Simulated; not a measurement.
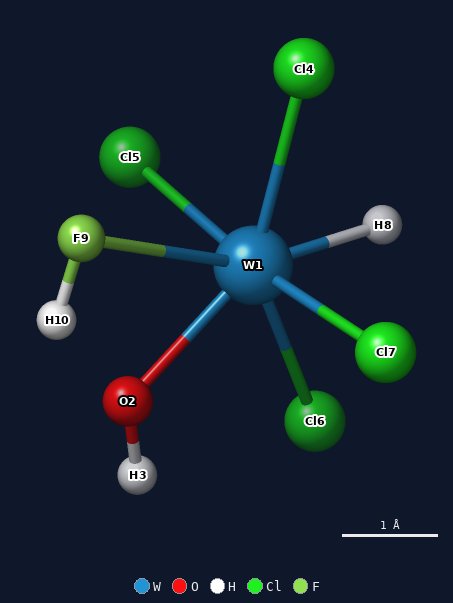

The starting structure (ball-and-stick view, seen at a tilt; atoms are numbered from 1 in the order of the input). Sticks mark near contacts.

**Run report: WH₃Cl₄OF, nudged elastic band**

- system: WH₃Cl₄OF
- method: RKS PBE/def2-SVP

One setting was made poor on purpose. It belongs to a series of runs on one base structure; here: band between the two ends. Figures and captions count atoms from 1; the log counts them from 0 in places.

The input
```yaml
crystal:
  periodic: [false, false, false]
  atoms:
    - { symbol: W, position_ang: [0.157965, 0.099316, 0.088305] }
    - { symbol: O, position_ang: [-0.397909, 0.453263, 1.928918] }
    - { symbol: H, position_ang: [-1.349978, 0.306702, 2.137895] }
    - { symbol: Cl, position_ang: [2.05923, 0.159678, -1.245697] }
    - { symbol: Cl, position_ang: [-0.217877, 2.278835, -0.560022] }
    - { symbol: Cl, position_ang: [-2.20475, -0.394403, 0.103778] }
    - { symbol: Cl, position_ang: [0.705647, -2.09005, 0.556258] }
    - { symbol: H, position_ang: [-0.443259, -0.409062, -1.395948] }
    - { symbol: F, position_ang: [1.941916, 0.876417, 1.740998] }
    - { symbol: H, position_ang: [1.176915, 0.872903, 2.328915] }
basis:
  gaussian: { orbitals: def2-SVP }
hamiltonian:
  xc: pbe
neb:
  order_check: false
  images: 2
  f_tol: 0.03
  max_iterations: 60
  climbing: false
  final_atoms:
    - { symbol: W, position_ang: [0.08656395, 0.34343942, -0.02902902] }
    - { symbol: O, position_ang: [0.3910675, -0.33598286, 2.17461716] }
    - { symbol: H, position_ang: [-0.4800255, -0.08820671, 2.56854978] }
    - { symbol: Cl, position_ang: [2.40311514, -0.05979858, 0.09314011] }
    - { symbol: Cl, position_ang: [-0.75612607, 1.65399957, -1.72824095] }
    - { symbol: Cl, position_ang: [-2.0974005, 0.51212116, 0.9471708] }
    - { symbol: Cl, position_ang: [-0.40526817, -1.91993361, -0.25439801] }
    - { symbol: H, position_ang: [0.64386607, -0.18024983, -1.50986183] }
    - { symbol: F, position_ang: [0.58705939, 1.96558223, 0.84146125] }
    - { symbol: H, position_ang: [1.0550482, 0.26262822, 2.57999072] }
  initial_path:
    images:
      - { positions_ang: [[0.157965, 0.099316, 0.088305], [-0.397909, 0.453263, 1.928918], [-1.349978, 0.306702, 2.137895], [2.05923, 0.159678, -1.245697], [-0.217877, 2.278835, -0.560022], [-2.20475, -0.394403, 0.103778], [0.705647, -2.09005, 0.556258], [-0.443259, -0.409062, -1.395948], [1.941916, 0.876417, 1.740998], [1.176915, 0.872903, 2.328915]] }
      - { positions_ang: [[0.0580512, -0.01504235, 0.04997825], [-0.12567679, 0.28649444, 2.17910703], [-1.04119701, 0.05470825, 2.49791378], [2.28387861, 0.06777795, -0.40392493], [-0.13058468, 2.2919958, -0.35748488], [-2.32159288, -0.24231498, 0.06437176], [0.30396707, -2.32536283, 0.39731671], [-0.14353102, -0.32236792, -1.58312066], [1.55533444, 1.30877724, 0.92622371], [0.98925105, 1.04893341, 1.91301923]] }
      - { positions_ang: [[0.03425085, 0.06633212, 0.01086691], [0.13731538, 0.02341249, 2.26100675], [-0.75121284, -0.07692799, 2.64146537], [2.39850699, -0.00538091, 0.04235411], [-0.31000104, 2.08371732, -0.7468912], [-2.28580971, 0.05985974, 0.34550269], [-0.06633798, -2.26865737, 0.12709804], [0.218844, -0.24609719, -1.62109194], [1.10371557, 1.67183231, 0.62637812], [0.94862879, 0.84550848, 1.99671114]] }
      - { positions_ang: [[0.08656395, 0.34343942, -0.02902902], [0.3910675, -0.33598286, 2.17461716], [-0.4800255, -0.08820671, 2.56854978], [2.40311514, -0.05979858, 0.09314011], [-0.75612607, 1.65399957, -1.72824095], [-2.0974005, 0.51212116, 0.9471708], [-0.40526817, -1.91993361, -0.25439801], [0.64386607, -0.18024983, -1.50986183], [0.58705939, 1.96558223, 0.84146125], [1.0550482, 0.26262822, 2.57999072]] }
```

Run on 4 threads of Arm Neoverse V2, 24 GiB of memory available, shared host.

Command:
```bash
dft run input.yaml --threads 4 --pin off --max-ram 5120MiB --backend cpu --events-out ev --progress --plain --runs-dir out
```

What the program printed
```
Engine: dft, aarch64-unknown-linux-gnu
Functional definition: PBE
  parameter kappa = 0.804
  parameter beta = 0.06672455060314922
  exchange = pbe_x(kappa = kappa, mu = beta*pi^2/3)
  correlation = pbe_c(beta = beta)
1552 factors; their error is unknown
mean field evaluation 1: about -56683.0394 eV, gradient 6.5e1 eV
mean field evaluation 2: about -56482.1997 eV, gradient 2.6e2 eV
mean field evaluation 4: about -56689.9775 eV, gradient 2.3e1 eV
mean field evaluation 8: about -56691.1724 eV, gradient 9.4e-1 eV
mean field evaluation 16: about -56691.0840 eV, gradient 2.6e-3 eV
mean field -56691.08404308 eV, -2083.3589119864 hartree, gradient 4.6e-5 eV, S^2 0.000000; 0 other end points of the search recorded, 0 dependent functions left out
the calculation of the forces begins
reference -56691.08411614 eV, -2083.3589146713 hartree; 51, 51 occupied and 96, 96 virtual orbitals, 1552 factors
1552 factors; their error is unknown
mean field evaluation 32: about -56691.6958 eV, gradient 1.9e-1 eV
mean field -56691.69590020 eV, -2083.3813973208 hartree, gradient 2.6e-5 eV, S^2 0.000000; 0 other end points of the search recorded, 0 dependent functions left out
[... from here on the field's lines of each further geometry are left out, up to the last ...]
NEB iter   1: max|band force component| = 8.446e0 eV/Å  barrier→ = 4.2834 eV  barrier← = 4.8953 eV  Δτ_max = 0.2000 Å  (203 SCF iters)
NEB iter   2: max|band force component| = 3.699e0 eV/Å  barrier→ = 1.6059 eV  barrier← = 2.2177 eV  Δτ_max = 0.1956 Å  (90 SCF iters)
NEB iter   3: max|band force component| = 2.447e0 eV/Å  barrier→ = 0.7493 eV  barrier← = 1.3611 eV  Δτ_max = 0.2000 Å  (82 SCF iters)
NEB iter   4: max|band force component| = 8.612e-1 eV/Å  barrier→ = 0.5334 eV  barrier← = 1.1453 eV  Δτ_max = 0.1239 Å  (77 SCF iters)
NEB iter   5: max|band force component| = 6.726e-1 eV/Å  barrier→ = 0.4041 eV  barrier← = 1.0160 eV  Δτ_max = 0.1845 Å  (77 SCF iters)
NEB iter   6: max|band force component| = 3.856e-1 eV/Å  barrier→ = 0.3499 eV  barrier← = 0.9618 eV  Δτ_max = 0.1479 Å  (79 SCF iters)
NEB iter   7: max|band force component| = 2.903e-1 eV/Å  barrier→ = 0.3122 eV  barrier← = 0.9240 eV  Δτ_max = 0.1052 Å  (74 SCF iters)
NEB iter   8: max|band force component| = 5.847e-1 eV/Å  barrier→ = 0.3446 eV  barrier← = 0.9565 eV  Δτ_max = 0.0524 Å  (71 SCF iters)
NEB iter   9: max|band force component| = 1.824e-1 eV/Å  barrier→ = 0.3079 eV  barrier← = 0.9198 eV  Δτ_max = 0.0455 Å  (69 SCF iters)
NEB iter  10: max|band force component| = 2.047e-1 eV/Å  barrier→ = 0.3019 eV  barrier← = 0.9137 eV  Δτ_max = 0.0228 Å  (66 SCF iters)
NEB iter  11: max|band force component| = 1.996e-1 eV/Å  barrier→ = 0.2949 eV  barrier← = 0.9068 eV  Δτ_max = 0.0202 Å  (69 SCF iters)
NEB iter  12: max|band force component| = 1.991e-1 eV/Å  barrier→ = 0.2845 eV  barrier← = 0.8963 eV  Δτ_max = 0.0227 Å  (68 SCF iters)
NEB iter  13: max|band force component| = 2.653e-1 eV/Å  barrier→ = 0.2750 eV  barrier← = 0.8868 eV  Δτ_max = 0.0228 Å  (68 SCF iters)
NEB iter  14: max|band force component| = 2.506e-1 eV/Å  barrier→ = 0.2587 eV  barrier← = 0.8705 eV  Δτ_max = 0.0223 Å  (69 SCF iters)
NEB iter  15: max|band force component| = 1.979e-1 eV/Å  barrier→ = 0.2427 eV  barrier← = 0.8546 eV  Δτ_max = 0.0226 Å  (68 SCF iters)
NEB iter  16: max|band force component| = 2.155e-1 eV/Å  barrier→ = 0.2279 eV  barrier← = 0.8397 eV  Δτ_max = 0.0455 Å  (68 SCF iters)
NEB iter  17: max|band force component| = 1.811e-1 eV/Å  barrier→ = 0.2061 eV  barrier← = 0.8180 eV  Δτ_max = 0.0455 Å  (70 SCF iters)
NEB iter  18: max|band force component| = 1.930e-1 eV/Å  barrier→ = 0.1891 eV  barrier← = 0.8009 eV  Δτ_max = 0.0455 Å  (70 SCF iters)
NEB iter  19: max|band force component| = 1.937e-1 eV/Å  barrier→ = 0.1689 eV  barrier← = 0.7807 eV  Δτ_max = 0.0455 Å  (70 SCF iters)
NEB iter  20: max|band force component| = 1.920e-1 eV/Å  barrier→ = 0.1514 eV  barrier← = 0.7633 eV  Δτ_max = 0.0455 Å  (70 SCF iters)
NEB iter  21: max|band force component| = 1.292e-1 eV/Å  barrier→ = 0.1359 eV  barrier← = 0.7477 eV  Δτ_max = 0.0455 Å  (71 SCF iters)
NEB iter  22: max|band force component| = 1.453e-1 eV/Å  barrier→ = 0.1239 eV  barrier← = 0.7357 eV  Δτ_max = 0.0456 Å  (69 SCF iters)
NEB iter  23: max|band force component| = 9.083e-2 eV/Å  barrier→ = 0.1148 eV  barrier← = 0.7267 eV  Δτ_max = 0.0909 Å  (69 SCF iters)
NEB iter  24: max|band force component| = 1.159e-1 eV/Å  barrier→ = 0.1042 eV  barrier← = 0.7160 eV  Δτ_max = 0.0460 Å  (82 SCF iters)
NEB iter  25: max|band force component| = 1.506e-1 eV/Å  barrier→ = 0.0944 eV  barrier← = 0.7062 eV  Δτ_max = 0.0229 Å  (68 SCF iters)
NEB iter  26: max|band force component| = 1.036e-1 eV/Å  barrier→ = 0.0878 eV  barrier← = 0.6997 eV  Δτ_max = 0.0229 Å  (69 SCF iters)
NEB iter  27: max|band force component| = 9.021e-2 eV/Å  barrier→ = 0.0815 eV  barrier← = 0.6934 eV  Δτ_max = 0.0229 Å  (68 SCF iters)
NEB iter  28: max|band force component| = 9.199e-2 eV/Å  barrier→ = 0.0761 eV  barrier← = 0.6879 eV  Δτ_max = 0.0229 Å  (71 SCF iters)
NEB iter  29: max|band force component| = 9.744e-2 eV/Å  barrier→ = 0.0713 eV  barrier← = 0.6831 eV  Δτ_max = 0.0228 Å  (69 SCF iters)
NEB iter  30: max|band force component| = 9.429e-2 eV/Å  barrier→ = 0.0661 eV  barrier← = 0.6780 eV  Δτ_max = 0.0230 Å  (70 SCF iters)
NEB iter  31: max|band force component| = 9.025e-2 eV/Å  barrier→ = 0.0614 eV  barrier← = 0.6733 eV  Δτ_max = 0.0230 Å  (69 SCF iters)
NEB iter  32: max|band force component| = 1.053e-1 eV/Å  barrier→ = 0.0574 eV  barrier← = 0.6693 eV  Δτ_max = 0.0461 Å  (69 SCF iters)
NEB iter  33: max|band force component| = 1.011e-1 eV/Å  barrier→ = 0.0520 eV  barrier← = 0.6639 eV  Δτ_max = 0.0465 Å  (68 SCF iters)
NEB iter  34: max|band force component| = 1.507e-1 eV/Å  barrier→ = 0.0479 eV  barrier← = 0.6598 eV  Δτ_max = 0.0457 Å  (74 SCF iters)
NEB iter  35: max|band force component| = 1.219e-1 eV/Å  barrier→ = 0.0441 eV  barrier← = 0.6559 eV  Δτ_max = 0.0914 Å  (69 SCF iters)
NEB iter  36: max|band force component| = 1.213e-1 eV/Å  barrier→ = 0.0399 eV  barrier← = 0.6518 eV  Δτ_max = 0.0912 Å  (74 SCF iters)
NEB iter  37: max|band force component| = 1.220e-1 eV/Å  barrier→ = 0.0388 eV  barrier← = 0.6507 eV  Δτ_max = 0.0455 Å  (77 SCF iters)
NEB iter  38: max|band force component| = 1.018e-1 eV/Å  barrier→ = 0.0385 eV  barrier← = 0.6504 eV  Δτ_max = 0.0454 Å  (68 SCF iters)
NEB iter  39: max|band force component| = 1.405e-1 eV/Å  barrier→ = 0.0384 eV  barrier← = 0.6502 eV  Δτ_max = 0.0227 Å  (69 SCF iters)
NEB iter  40: max|band force component| = 1.260e-1 eV/Å  barrier→ = 0.0383 eV  barrier← = 0.6501 eV  Δτ_max = 0.0228 Å  (71 SCF iters)
NEB iter  41: max|band force component| = 6.696e-2 eV/Å  barrier→ = 0.0382 eV  barrier← = 0.6501 eV  Δτ_max = 0.0107 Å  (72 SCF iters)
NEB iter  42: max|band force component| = 3.304e-2 eV/Å  barrier→ = 0.0382 eV  barrier← = 0.6501 eV  Δτ_max = 0.0060 Å  (71 SCF iters)
the calculation of the forces begins
reference -56691.27849805 eV, -2083.3660580745 hartree; 51, 51 occupied and 96, 96 virtual orbitals, 1552 factors
1552 factors; their error is unknown
mean field evaluation 768: about -56691.0458 eV, gradient 2.6e-5 eV
mean field -56691.04581386 eV, -2083.3575070885 hartree, gradient 6.0e-5 eV, S^2 0.000000; 1 other end points of the search recorded, 0 dependent functions left out
the calculation of the forces begins
reference -56691.04588428 eV, -2083.3575096761 hartree; 51, 51 occupied and 96, 96 virtual orbitals, 1552 factors
NEB iter  43: max|band force component| = 2.464e-2 eV/Å  barrier→ = 0.0382 eV  barrier← = 0.6501 eV  Δτ_max = 0.0000 Å  (129 SCF iters)
```

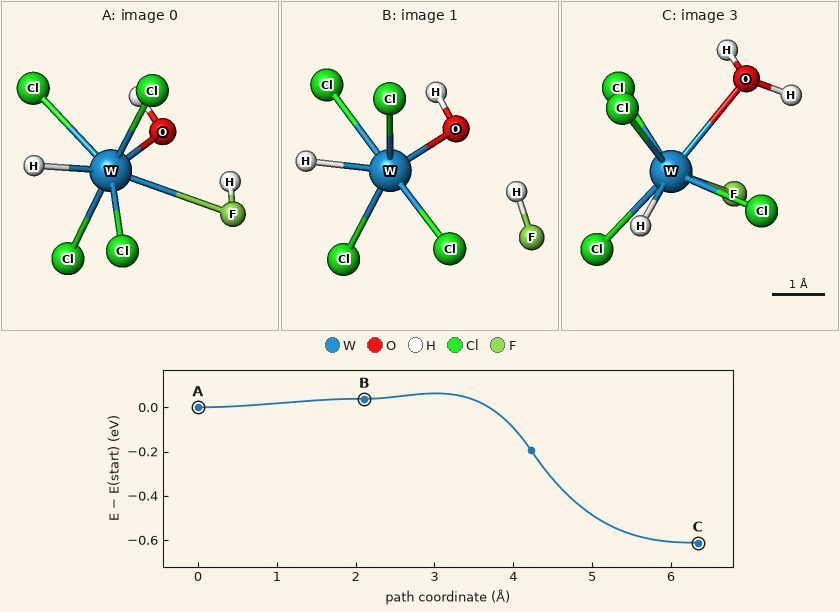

Images of the last band (counted from 0; ball-and-stick, seen at a tilt) above the energy along the path; the line is a cubic interpolation that uses the forces. The highest image is number 1, 0.038 eV above the start and 0.650 eV above the end; the end lies 0.612 eV below the start. The path is 6.34 Å long. The band converged in 43 iterations.

```
Total energy: -56691.04588428 eV, -2083.3575096761 hartree
Atom 0 at     0.139909    -0.146484    -0.058566 Å, force    -0.000733     0.000152     0.000873 eV/Å
Atom 1 at    -0.053086     0.158350     1.803853 Å, force     0.003014    -0.002339    -0.001181 eV/Å
Atom 2 at    -1.001820     0.118978     2.113287 Å, force     0.000324    -0.000451    -0.000284 eV/Å
Atom 3 at     2.399758    -0.084336    -0.481278 Å, force     0.001296     0.001522     0.002105 eV/Å
Atom 4 at    -0.075385     1.891636    -1.069679 Å, force     0.001949    -0.001056    -0.001657 eV/Å
Atom 5 at    -2.290972    -0.245977     0.410777 Å, force     0.000100     0.000091     0.001560 eV/Å
Atom 6 at     0.262244    -2.437520    -0.182920 Å, force    -0.002869    -0.001205    -0.002224 eV/Å
Atom 7 at    -0.869885    -0.510737    -1.349134 Å, force    -0.001698    -0.000166    -0.000125 eV/Å
Atom 8 at     1.786561     2.032128     2.160041 Å, force    -0.000420     0.003046     0.000757 eV/Å
Atom 9 at     1.130576     1.377561     2.337019 Å, force    -0.000964     0.000407     0.000176 eV/Å
Dipole moment:    -0.159051    -0.240961     0.017042 e Å
this run last wrote the band of iteration 43 to [file]
```

The last band as extended XYZ (Å, eV, eV/Å)
```
10
Properties=species:S:1:pos:R:3:forces:R:3 image=0 energy=-56691.08404
W     0.1580    0.0993    0.0883    0.0055  -0.0074   0.0022
O    -0.3979    0.4533    1.9289    0.0114  -0.0006  -0.0171
H    -1.3500    0.3067    2.1379   -0.0126   0.0022   0.0205
Cl    2.0592    0.1597   -1.2457   -0.0068   0.0042  -0.0010
Cl   -0.2179    2.2788   -0.5600    0.0064  -0.0038   0.0002
Cl   -2.2048   -0.3944    0.1038    0.0101   0.0001  -0.0025
Cl    0.7056   -2.0901    0.5563   -0.0055   0.0022  -0.0011
H    -0.4433   -0.4091   -1.3959    0.0015   0.0026   0.0061
F     1.9419    0.8764    1.7410    0.0065   0.0092  -0.0025
H     1.1769    0.8729    2.3289   -0.0166  -0.0086  -0.0047
10
Properties=species:S:1:pos:R:3:forces:R:3 image=1 energy=-56691.04581
W     0.1399   -0.1465   -0.0586   -0.0007   0.0002   0.0009
O    -0.0531    0.1583    1.8039    0.0030  -0.0023  -0.0012
H    -1.0018    0.1190    2.1133    0.0003  -0.0005  -0.0003
Cl    2.3998   -0.0843   -0.4813    0.0013   0.0015   0.0021
Cl   -0.0754    1.8916   -1.0697    0.0019  -0.0011  -0.0017
Cl   -2.2910   -0.2460    0.4108    0.0001   0.0001   0.0016
Cl    0.2622   -2.4375   -0.1829   -0.0029  -0.0012  -0.0022
H    -0.8699   -0.5107   -1.3491   -0.0017  -0.0002  -0.0001
F     1.7866    2.0321    2.1600   -0.0004   0.0030   0.0008
H     1.1306    1.3776    2.3370   -0.0010   0.0004   0.0002
10
Properties=species:S:1:pos:R:3:forces:R:3 image=2 energy=-56691.27843
W     0.3283    0.1853    0.0501    0.0686   0.1393   0.0375
O     0.2304   -0.1499    2.2411    0.1045  -0.1046   0.1903
H    -0.7549   -0.0813    2.3793    0.1136  -0.0956   0.1124
Cl    2.5823   -0.0426   -0.3706    0.0607   0.0021   0.0227
Cl    0.1468    1.8403   -1.5649    0.0939  -0.0047  -0.1873
Cl   -2.0312    0.2411    0.6454    0.0983   0.2209   0.1109
Cl    0.2724   -2.1482   -0.0314   -0.0317   0.1196   0.0437
H    -0.6655   -0.3072   -1.2039    0.0615   0.1019   0.0606
F     0.7417    1.8392    1.1164   -0.3867  -0.1083  -0.4169
H     0.5776    0.7768    2.4219   -0.1828  -0.2707   0.0260
10
Properties=species:S:1:pos:R:3:forces:R:3 image=3 energy=-56691.69590
W     0.0866    0.3434   -0.0290   -0.0076   0.0009  -0.0131
O     0.3911   -0.3360    2.1746   -0.0050   0.0252   0.0214
H    -0.4800   -0.0882    2.5686    0.0187  -0.0069  -0.0066
Cl    2.4031   -0.0598    0.0931    0.0043  -0.0022  -0.0030
Cl   -0.7561    1.6540   -1.7282    0.0113   0.0010  -0.0074
Cl   -2.0974    0.5121    0.9472    0.0053  -0.0145   0.0086
Cl   -0.4053   -1.9199   -0.2544   -0.0079   0.0048   0.0119
H     0.6439   -0.1802   -1.5099    0.0024   0.0112   0.0044
F     0.5871    1.9656    0.8415   -0.0032   0.0002  -0.0004
H     1.0550    0.2626    2.5800   -0.0183  -0.0197  -0.0158
```

Summary

- outcome: converged
- highest image above the start: 0.038 eV
- highest image above the end: 0.650 eV
- wall time: 3.2 min (CPU time 12 min)
- peak memory: 0.26 GiB

Notes

A deliberately poor setting: few images. Whether the highest image is a saddle point, and of what order, was not checked.
